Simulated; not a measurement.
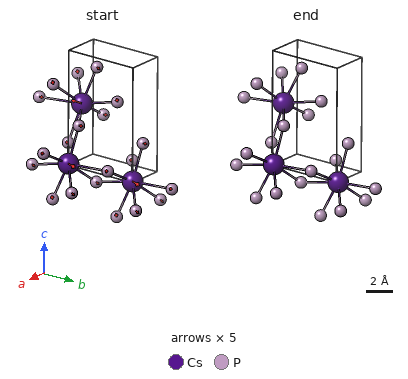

The structure of solid CsP2 (built on the fluorite_225 type) (coarse preliminary run) before (left) and after (right) a relaxation, at one scale. The red arrows give the displacements (the part carried along by the change of the cell is left out), 5 times their true length.

The picture is a ball-and-stick view of the cell of the calculation, reduced to other axes, seen slightly off an axis. Lengths and directions refer to the drawn axes.

Computed with DFT PBE, scalar-relativistic, plane waves, PAW.

The input:
```yaml
crystal:
  lattice:
    - [-0.0730695075, 3.755872483, 3.7705360742]
    - [3.7446525551, 3.7387264572, -0.0559234817]
    - [-3.7234907258, 7.5122145669, -3.6979361676]
  atoms:
    - { symbol: Cs, position: [-0.0143025104, 0.0277340021, 1.0082449978] }
    - { symbol: Cs, position: [0.527559365, 0.5008538233, 0.4903852848] }
    - { symbol: P, position: [0.4440594664, 0.3253154578, 0.8704811084] }
    - { symbol: P, position: [0.8229520764, 0.8713974594, 0.388227869] }
    - { symbol: P, position: [0.0473854374, 0.201522174, 0.6358759694] }
    - { symbol: P, position: [0.6723461652, 0.5731770833, 0.1067847706] }
basis:
  ecutwfc: 420
kpoints:
  mp_grid: { grid: [6, 6, 6] }
hamiltonian:
  xc: pbe
scf:
  occupations: { method: gaussian, width: 0.1 }
output:
  forces: true
  stress: true
  eigenvalues: true
relax:
  adjacent_minimum: "off"
  f_tol: 0.015
  max_steps: 120
  cell: { stress_tol: 0.15 }
```

Run as
```bash
dft run input.yaml --threads 1 --pin off --max-ram 2560MiB --backend cpu --events-out ev --progress --plain --runs-dir out
```

> What changed between the two?

The run was cut off at its time limit before the relaxation converged, so the last structure is only a point on the way. After 1 geometry step the energy has fallen by 0.885 eV per cell of the calculation. Largest force component: 1.6 eV/Å at the start, 1.1 eV/Å at the end. The pressure goes from 0.56 to −0.22 GPa. The largest moves relative to the cell, 0.20 Å, are those of Cs1 and Cs2. Cs2 goes along [−1 −3 0]. Largest moves by element: Cs 0.20 Å, P 0.09 Å. The drawn cell changes as follows: a 5.292 → 5.282 Å (−0.2 %), b 5.322 → 5.344 Å (+0.4 %), c 9.122 → 9.083 Å (−0.4 %), α 106.5° → 106.4°, β 90.9° → 90.8°, γ 118.8° → 119.0°; the volume changes by −0.3 %. Near-neighbour distances that change, for instance: Cs2–P4 3.566 → 3.306 Å, Cs1–P6 3.490 → 3.253 Å, Cs1–P6 (another image) 2.817 → 3.016 Å, Cs2–P5 2.945 → 3.104 Å. Bond angles that change, for instance: Cs2–P4–Cs2 120.8° → 114.2°, Cs1–P6–Cs1 102.7° → 109.3°, Cs1–P6–Cs1 118.7° → 113.4°. The space group stays P1 (No. 1).

Cost: the PBE cell relaxation behind this (6 atoms in its input) was stopped at its time limit after 3.1 min of wall time on one thread of Arm Neoverse V2, with a peak memory of 0.74 GiB. The host was shared with other jobs. The program was a development build.
